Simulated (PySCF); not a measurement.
# One shape, several levels: SbCl3 (SMILES [Cl][Sb]([Cl])[Cl])

Wanted: a comparison of 3 runs (BP86/3-21G, MP2/def2-TZVP, CCSD(T)/def2-SVP) of SbCl3. 

The results are computed with PySCF 2.14.0.

## (1) The molecule

SbCl3: 4 atoms, total charge 0, spin state singlet. As SMILES, `[Cl][Sb]([Cl])[Cl]`. The shape comes from GFN2-xTB, which is rough for such elements, and wasn't checked as a minimum.

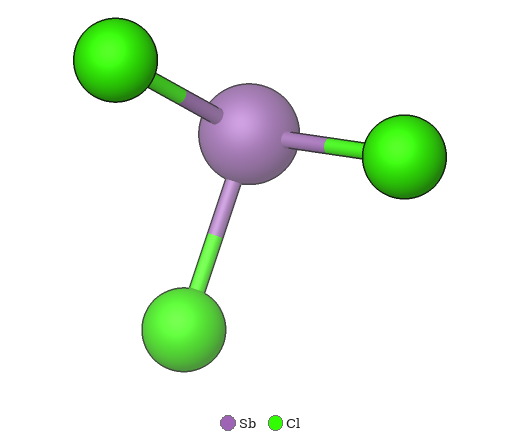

The structure, seen from a chosen angle (antimony purple, chlorine green).

## (2) Energy and gradient at BP86/3-21G (run 1)

job.py reads:

```python
from pyscf import gto, dft

molecule = gto.M(
    atom='''
Sb    -0.009619     0.010960     1.756463
Cl     3.789128    -0.056144    -0.565860
Cl    -1.844108     3.301106    -0.613859
Cl    -1.935382    -3.255923    -0.576744
''',
    basis='3-21g',
    max_memory=1860,
    verbose=3,
    unit='bohr',
    spin=0,
    charge=0,
)

myscf = dft.RKS(molecule)
myscf.xc = 'bp86'
myscf.conv_tol = 1e-10
myscf.grids.level = 5
myscf.kernel()
if not myscf.converged:
    myscf = myscf.newton().run(myscf.mo_coeff, myscf.mo_occ)

etot = myscf.e_tot
print(f'total energy: {etot:.8f} hartree')
grad = myscf.nuc_grad_method().kernel()
myscf.analyze()
```

Launch:

```
$ OMP_NUM_THREADS=1 python job.py
```

Log:

```text
converged SCF energy = -7662.96019597185
[... 18 lines left out ...]
MO #10  energy= -26.729213975468   occ= 2
[... 11 lines left out ...]
MO #22  energy= -6.96941641685756  occ= 2
[... 11 lines left out ...]
MO #34  energy= -1.42213156863431  occ= 2
[... 11 lines left out ...]
MO #46  energy= -0.321390444690798 occ= 2
[... 11 lines left out ...]
MO #58  energy= 0.227468761545633  occ= 0
[... 11 lines left out ...]
MO #70  energy= 0.819285590491433  occ= 0
[... 5 lines left out ...]
Dipole moment(X, Y, Z, Debye): -0.02279,  0.02633,  3.72192
```

Wall time 29 s (1 thread of Intel Xeon at 2.50GHz (Skylake/Cascade Lake), shared host); peak memory 0.69 GiB.

## (3) Energy and forces at MP2/def2-TZVP (core potential) (run 2)

run.py reads:

```python
import pyscf.grad
from pyscf import gto, scf, mp

mol = gto.M(
    atom='Sb -0.005090 0.005800 0.929480; Cl 2.005120 -0.029710 -0.299440; Cl -0.975860 1.746870 -0.324840; Cl -1.024160 -1.722960 -0.305200',
    basis='def2-tzvp',
    max_memory=1860,
    verbose=4,
    charge=0,
    spin=0,
    ecp={'Sb': 'def2-svp'},
)

mf = scf.RHF(mol)
mf.conv_tol = 1e-10
mf.kernel()
if not mf.converged:
    mf = mf.newton().run(mf.mo_coeff, mf.mo_occ)

pt = mp.MP2(mf, frozen=19).run()
etot = pt.e_tot
print(f'total energy: {etot:.8f} hartree')
grad = pt.Gradients().kernel()
dip = mf.dip_moment()
pop, q = mf.mulliken_pop()
```

Launch:

```
$ OMP_NUM_THREADS=1 python run.py
```

Log:

```text
PySCF version 2.14.0

[... 62 lines left out ...]
converged SCF energy = -1617.9217752358
[... 8 lines left out ...]
total energy: -1618.81380634 hartree
[... 7 lines left out ...]
Dipole moment(X, Y, Z, Debye): -0.02156,  0.02507,  3.29096
[... 166 lines left out ...]
charge of    3Cl =     -0.37571
```

Wall time 4.1 min (1 thread of Intel Xeon at 2.50GHz (Skylake/Cascade Lake), shared host); peak memory 2 GiB.

## (4) A single-point energy at CCSD(T)/def2-SVP (core potential) (run 3)

input.py reads:

```python
# SbCl3
from pyscf import gto, cc

system = gto.M(
    atom='''
Sb    -0.009619     0.010960     1.756463
Cl     3.789128    -0.056144    -0.565860
Cl    -1.844108     3.301106    -0.613859
Cl    -1.935382    -3.255923    -0.576744
''',
    verbose=4,
    basis='def2-svp',
    max_memory=1860,
    unit='bohr',
    ecp={'Sb': 'def2-svp'},
    charge=0,
)

calc0 = system.RHF()
calc0.conv_tol = 1e-10
calc0.kernel()
if not calc0.converged:
    calc0 = calc0.newton().run(calc0.mo_coeff, calc0.mo_occ)

mycc = cc.CCSD(calc0, frozen=19)
mycc.kernel()
e_t = mycc.ccsd_t()
e_final = mycc.e_tot + e_t
print(f'total energy: {e_final:.8f} hartree')
dip = calc0.dip_moment()
pop, q = calc0.mulliken_pop()
```

Launch:

```
$ OMP_NUM_THREADS=1 python input.py
```

Log:

```text
PySCF version 2.14.0

[... 60 lines left out ...]
converged SCF energy = -1617.42847271577
[... 12 lines left out ...]
Init t2, MP2 energy = -1617.92910791751  E_corr(MP2) -0.500635201742586
[... 11 lines left out ...]
CCSD converged
[... 2 lines left out ...]
total energy: -1617.98348286 hartree
Dipole moment(X, Y, Z, Debye): -0.02315,  0.02684,  3.63509
[... 85 lines left out ...]
charge of    3Cl =     -0.37171
```

It took 23 s on 1 thread of Intel Xeon at 2.50GHz (Skylake/Cascade Lake), shared host; peak memory 0.3 GiB.

## (5) All runs side by side

| run | level | integration grid | core potential | energy (Eh) | dipole moment (D) of the reference | HOMO energy (eV) | LUMO energy (eV) | wall time |
| --- | --- | --- | --- | --- | --- | --- | --- | --- |
| 1 | BP86/3-21G | 5 | – | -7662.960196 | 3.72 | -7.81 | -3.39 | 29 s |
| 2 | MP2/def2-TZVP (core potential) | – | def2-svp | -1618.813806 | 3.29 | -11.20 | 0.91 | 4.1 min |
| 3 | CCSD(T)/def2-SVP (core potential) | – | def2-svp | -1617.983483 | 3.64 | -11.04 | 1.12 | 23 s |

## (6) What came out

```
                                           quantity           value
                                run 3: total energy  -1617.98348 Eh
        run 3: dipole moment (Hartree–Fock density)          3.64 D
         run 3: HOMO energy (Hartree–Fock orbitals)       -11.04 eV
         run 3: LUMO energy (Hartree–Fock orbitals)         1.12 eV
       run 3: HOMO–LUMO gap (Hartree–Fock orbitals)        12.15 eV
run 3: correlation energy (19 core orbitals frozen)      -555.0 mEh
                              run 3: (T) correction      -13.91 mEh
                               run 3: T1 diagnostic           0.010
```

Some runs of one species differ in core potentials or relativity; totals across that change don't compare. In run 1 relativity is left out where basis or elements ask for it. All runs together took 5 min, the longest 4.1 min.
